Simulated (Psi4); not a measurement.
Field calculation, with input and output: C2H5O (charge −1)

- system: C2H5O, charge −1, SMILES CC[O-]
- method: wB97/cc-pCVTZ, RKS, in an applied electric field (Psi4 1.11)

The geometry comes from this level: GFN2-xTB.

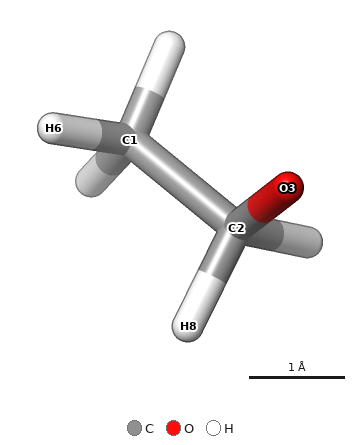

The input geometry (stick view, seen at a tilt; atoms are numbered from 1 in the order of the input). Bond lengths as drawn: C–C 1.58 Å, C–H 1.09 to 1.16 Å and C–O 1.30 Å.

### Input (c2h5o.py)
```python
import psi4

psi4.set_memory(1600000000)
psi4.set_num_threads(1)
psi4.set_output_file('run.log', False)

mol = psi4.geometry("""
-1 1
C
C 1 1.578858
O 2 1.295146 1 116.11659
H 1 1.09393 2 111.20336 3 -179.68008
H 1 1.089575 4 109.06556 2 120.92825
H 1 1.089663 5 108.3195 4 -118.60433
H 2 1.161761 3 114.68554 1 120.91288
H 2 1.161605 7 102.52978 3 -124.91923
symmetry c1
no_reorient
no_com
""")

psi4.set_options({
    'basis': 'cc-pCVTZ',
    'reference': 'rks',
    'perturb_h': True,
    'perturb_with': 'dipole',
    'perturb_dipole': [0.01, 0.0, 0.0],
})

E, wfn = psi4.energy("wb97", return_wfn=True)
print(f'wb97 energy: {E:.10f} Eh')
for k, v in sorted(psi4.core.scalar_variables().items()):
    print(f'{k:45s} {v:18.10f}')
```

Hardware: 1 thread of AMD EPYC (Zen 5), 16 GiB of memory available, shared host.

Launch command:
```bash
python c2h5o.py
```

### Log
```
:20:17:17,13 INFO     [psi4.driver.task_planner:259] PLANNING Atomic:  keywords={'PERTURB_DIPOLE': [0.01, 0.0, 0.0], 'PERTURB_H': 1, 'PERTURB_WITH': 'DIPOLE', 'REFERENCE': 'RKS', 'function_kwargs': {}}
:20:17:17,15 INFO     [psi4.driver.driver:531] Compute energy(): method=wb97, basis=cc-pcvtz, molecule=default, nre=74.34091379070905

    h
    h
    h

    -----------------------------------------------------------------------

    Memory:     1.5 GiB
    Threads:    1
                ecpint, einsums, f̶o̶r̶t̶e̶, gauxc, gcp, g̶d̶m̶a̶, geometric, g̶p̶u̶_̶d̶f̶c̶c̶,
                i̶n̶t̶e̶g̶r̶a̶t̶o̶r̶x̶x̶, i̶p̶i̶, libefp, m̶d̶i̶, m̶p̶2̶d̶, m̶r̶c̶c̶, ooo,
                o̶p̶e̶n̶f̶e̶r̶m̶i̶o̶n̶p̶s̶i̶4̶, pcmsolver, p̶s̶i̶4̶f̶o̶c̶k̶c̶i̶, p̶s̶i̶x̶a̶s̶,
                p̶y̶e̶i̶n̶s̶u̶m̶s̶, r̶e̶s̶p̶, s̶i̶m̶i̶n̶t̶, s̶n̶s̶m̶p̶2̶,
                v̶2̶r̶d̶m̶_̶c̶a̶s̶s̶c̶f̶

   => Loading Basis Set <=

    Name: CC-PCVTZ
    Role: ORBITAL
    Keyword: BASIS

         ---------------------------------------------------------
                                   SCF
                              RKS Reference
                        1 Threads,   1525 MiB Core
         ---------------------------------------------------------

  ==> Geometry <==

    Molecular point group: c1
    Full point group: C1

    Geometry (in Angstrom), charge = -1, multiplicity = 1:

       Center              X                  Y                   Z               Mass
    ------------   -----------------  -----------------  -----------------  -----------------
         C           -0.000016545560     0.383483846824    -1.241668766062    12.000000000000
         C           -0.000016545560     0.383483846824     0.337189233938    12.000000000000
         O           -0.000016545560    -0.779427945610     0.907311435168    15.994914619570
         H            0.005678050544     1.403341723831    -1.637320541214     1.007825032230
         H           -0.886304630581    -0.134821881961    -1.606396448701     1.007825032230
         H            0.880270920550    -0.145046730557    -1.606517857265     1.007825032230
         H           -0.905660985899     1.057857943003     0.610532145327     1.007825032230
         H            0.906673245734     1.056603124737     0.609494643526     1.007825032230

  Running in c1 symmetry.

  Rotational constants: A =      1.32165  B =      0.31861  C =      0.28471 [cm^-1]
  Rotational constants: A =  39622.09803  B =   9551.58704  C =   8535.38246 [MHz]
  Nuclear repulsion =   74.340919945341881

  Charge       = -1
  Multiplicity = 1
  Electrons    = 26
  Nalpha       = 13
  Nbeta        = 13

  ==> Algorithm <==

  SCF Algorithm Type is DF.
  DIIS enabled.
  MOM disabled.
  Fractional occupation disabled.
  Guess Type is SAD.
  Energy threshold   = 1.00e-06
  Density threshold  = 1.00e-06
  Integral threshold = 1.00e-12

  ==> Primary Basis <==

  Basis Set: CC-PCVTZ
    Blend: CC-PCVTZ
    Number of shells: 75
    Number of basis functions: 199
    Number of Cartesian functions: 222
    Spherical Harmonics?: true
    Max angular momentum: 3

  ==> DFT Potential <==

   => LibXC <=

    Version 7.1.2

   => Composite Functional: WB97 <=

    wB97 GGA Exchange-Correlation Functional

    Deriv               =              1
    GGA                 =           TRUE
    Meta                =          FALSE

    Exchange Hybrid     =          FALSE
    MP2 Hybrid          =          FALSE

   => Exchange-Correlation Functionals <=

    1.0000   wB97 range-separated functional

   => Exact (HF) Exchange <=

    1.0000            HF,LR [omega = 0.4000]

   => LibXC Density Thresholds  <==

    XC_HYB_GGA_XC_WB97:  1.00E-14

   => Molecular Quadrature <=

    Radial Scheme          =       TREUTLER
    Pruning Scheme         =           NONE
    Nuclear Scheme         =       TREUTLER

    Blocking Scheme        =         OCTREE
    BS radius alpha        =              1
    Pruning alpha          =              1
    Radial Points          =             75
    Spherical Points       =            302
    Total Points           =         173015
    Total Blocks           =           1328
    Max Points             =            256
    Max Functions          =            184
    Weights Tolerance      =       1.00E-15

   => Loading Basis Set <=

    Name: (CC-PCVTZ AUX)
    Role: JKFIT
    Keyword: DF_BASIS_SCF

  ==> Integral Setup <==

  DFHelper Memory: AOs need 0.278 GiB; user supplied 0.397 GiB.
  SCF_SUBTYPE=INCORE selected. In-core MEM_DF algorithm will be used.
  Using in-core AOs.

  ==> MemDFJK: Density-Fitted J/K Matrices <==

    J tasked:                   Yes
    K tasked:                    No
    wK tasked:                  Yes
    Omega:                4.000E-01
    Memory [MiB]:               406
    Algorithm:                 Core
    Schwarz Cutoff:           1E-12
    Mask sparsity (%):       4.2070
    Fitting Condition:        1E-10

   => Auxiliary Basis Set <=

  Basis Set: (CC-PCVTZ AUX)
    Blend: DEF2-UNIVERSAL-JKFIT
    Number of shells: 105
    Number of basis functions: 317
    Number of Cartesian functions: 371
    Spherical Harmonics?: true
    Max angular momentum: 4

  Cached 100.0% of DFT collocation blocks in 0.721 [GiB].

  Perturbing V by 0.010000 mu(x).
  Minimum eigenvalue in the overlap matrix is 8.5045347612E-04.
  Reciprocal condition number of the overlap matrix is 1.1474574293E-04.
    Using symmetric orthogonalization.

  ==> Pre-Iterations <==

  SCF Guess: Superposition of Atomic Densities via on-the-fly atomic UHF (no occupation information).

   -------------------------
    Irrep   Nso     Nmo
   -------------------------
     A        199     199
   -------------------------
    Total     199     199
   -------------------------

  ==> Iterations <==

                           Total Energy        Delta E     RMS |[F,P]|

   @DF-RKS iter SAD:  -153.65837667139851   -1.53658e+02   0.00000e+00
   @DF-RKS iter   1:  -154.11553978577106   -4.57163e-01   4.25117e-03 DIIS/ADIIS
   @DF-RKS iter   2:  -153.98911951622088    1.26420e-01   5.40536e-03 DIIS/ADIIS
   @DF-RKS iter   3:  -154.43314756013484   -4.44028e-01   7.59940e-04 DIIS/ADIIS
   @DF-RKS iter   4:  -154.44199707366423   -8.84951e-03   2.17360e-04 DIIS/ADIIS
   @DF-RKS iter   5:  -154.44298129123820   -9.84218e-04   4.35164e-05 DIIS
   @DF-RKS iter   6:  -154.44304415015711   -6.28589e-05   1.40928e-05 DIIS
   @DF-RKS iter   7:  -154.44305043862499   -6.28847e-06   4.71784e-06 DIIS
   @DF-RKS iter   8:  -154.44305154541226   -1.10679e-06   1.46594e-06 DIIS
   @DF-RKS iter   9:  -154.44305174875907   -2.03347e-07   4.49542e-07 DIIS
  Energy and wave function converged.

  ==> Post-Iterations <==

   Electrons on quadrature grid:
      Ntotal   =   26.0000153507 ; deviation = 1.535e-05

    Orbital Energies [Eh]
    ---------------------

    Doubly Occupied:

       1A    -18.636302     2A     -9.945525     3A     -9.919106
       4A     -0.831149     5A     -0.656707     6A     -0.486002
       7A     -0.358340     8A     -0.337628     9A     -0.276805
      10A     -0.261795    11A     -0.231133    12A     -0.067773
      13A     -0.063237

    Virtual:

      14A      0.295757    15A      0.331305    16A      0.349530
      17A      0.377732    18A      0.407056    19A      0.469719
      20A      0.481428    21A      0.532216    22A      0.547064
      23A      0.611817    24A      0.634642    25A      0.707738
      26A      0.716801    27A      0.720103    28A      0.746831
      29A      0.766159    30A      0.780561    31A      0.822799
      32A      0.841418    33A      0.887318    34A      0.905640
      35A      0.918880    36A      0.961242    37A      1.075491
      38A      1.091794    39A      1.106171    40A      1.166393
      41A      1.180664    42A      1.253487    43A      1.309803
      44A      1.328518    45A      1.343989    46A      1.388170
      47A      1.398397    48A      1.408508    49A      1.431896
      50A      1.458578    51A      1.475612    52A      1.543557
      53A      1.562972    54A      1.570460    55A      1.592265
      56A      1.605367    57A      1.650618    58A      1.664400
      59A      1.677237    60A      1.726668    61A      1.778917
      62A      1.836099    63A      2.106781    64A      2.120499
      65A      2.378507    66A      2.422898    67A      2.437893
      68A      2.544521    69A      2.553924    70A      2.601566
      71A      2.662502    72A      2.740497    73A      2.784876
      74A      2.808031    75A      2.853379    76A      2.894666
      77A      2.943731    78A      3.073740    79A      3.107134
      80A      3.108531    81A      3.144936    82A      3.212444
      83A      3.220561    84A      3.252802    85A      3.270217
      86A      3.284291    87A      3.334595    88A      3.341663
      89A      3.409221    90A      3.422217    91A      3.452863
      92A      3.483716    93A      3.525396    94A      3.527025
      95A      3.552200    96A      3.593501    97A      3.632820
      98A      3.702108    99A      3.735583   100A      3.748394
     101A      3.801979   102A      3.805496   103A      3.863392
     104A      3.889242   105A      3.948017   106A      3.980112
     107A      4.036528   108A      4.095857   109A      4.104034
     110A      4.142497   111A      4.181406   112A      4.193588
     113A      4.208824   114A      4.249268   115A      4.308046
     116A      4.337419   117A      4.394861   118A      4.426105
     119A      4.491796   120A      4.546032   121A      4.552147
     122A      4.590551   123A      4.606588   124A      4.689661
     125A      4.697407   126A      4.888462   127A      4.935936
     128A      4.956196   129A      4.960766   130A      5.070843
     131A      5.099897   132A      5.110587   133A      5.189102
     134A      5.232508   135A      5.375406   136A      5.406048
     137A      5.449032   138A      5.495438   139A      5.566452
     140A      5.590017   141A      5.599674   142A      5.623243
     143A      5.702120   144A      5.708306   145A      5.916885
     146A      5.975490   147A      5.997708   148A      6.097329
     149A      6.134311   150A      6.147685   151A      6.227940
     152A      6.309461   153A      6.591198   154A      6.627529
     155A      6.807033   156A      6.847466   157A      7.228025
     158A      7.314871   159A      7.320254   160A      7.517296
     161A     15.483274   162A     15.710175   163A     15.817418
     164A     15.922387   165A     15.947663   166A     15.967818
     167A     16.335373   168A     16.680797   169A     25.559130
     170A     25.572719   171A     26.388141   172A     28.336451
     173A     40.636693   174A     40.640910   175A     40.687297
     176A     40.689169   177A     40.741283   178A     40.818632
     179A     40.832165   180A     40.879202   181A     40.883183
     182A     40.893466   183A     43.138926   184A     43.142049
     185A     43.265592   186A     43.267803   187A     43.337852
     188A     79.924123   189A     80.091773   190A     80.129735
     191A     80.254259   192A     80.258545   193A     80.362292
     194A     84.005196   195A     84.517935   196A    136.290762
     197A    136.300914   198A    137.031093   199A    146.830857

    Final Occupation by Irrep:
              A
    DOCC [    13 ]
    NA   [    13 ]
    NB   [    13 ]

  @DF-RKS Final Energy:  -154.44305174875907

   => Energetics <=

    Nuclear Repulsion Energy =             74.3409199453418807
    One-Electron Energy =                -362.8507711041111179
    Two-Electron Energy =                 150.4305376338019471
    DFT Exchange-Correlation Energy =     -16.3637382237917670
    Empirical Dispersion Energy =           0.0000000000000000
    VV10 Nonlocal Energy =                  0.0000000000000000
    Total Energy =                       -154.4430517487590748

Computation Completed

Properties will be evaluated at   0.000000,   0.000000,   0.000000 [a0]

Properties computed using the SCF density matrix

 Multipole Moments:

 ------------------------------------------------------------------------------------
     Multipole            Electronic (a.u.)      Nuclear  (a.u.)        Total (a.u.)
 ------------------------------------------------------------------------------------

 L = 1.  Multiply by 2.5417464519 to convert [e a0] to [Debye]
 Dipole X            :         -0.3858059            0.0006155           -0.3851905
 Dipole Y            :         -2.4414449            3.0317193            0.5902745
 Dipole Z            :          2.3804454           -3.3988496           -1.0184043
 Magnitude           :                                                    1.2385245

 ------------------------------------------------------------------------------------

	total time  =          7 seconds =       0.12 minutes
```

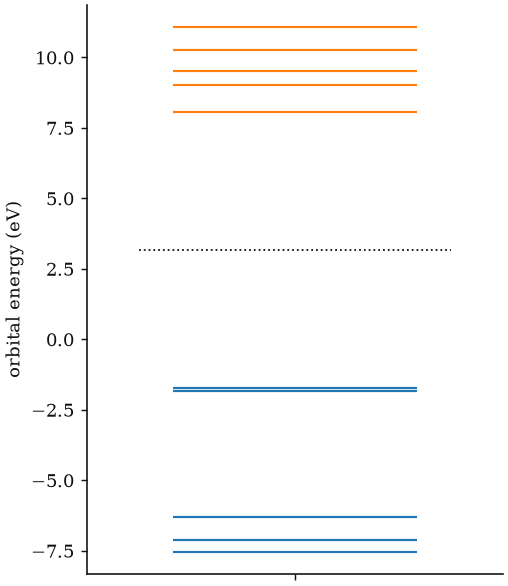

Orbital energies near the frontier; the dotted line parts filled from empty levels, and levels within 0.02 eV of each other stand side by side. Highest filled −1.72 eV, lowest empty 8.05 eV, 9.77 eV apart.

### Summary

- outcome: converged
- total energy: −154.443052 hartree
- basis functions: 199
- HOMO: −1.72 eV
- LUMO: 8.05 eV
- wall time: 8.7 s
- peak memory: 1.2 GiB
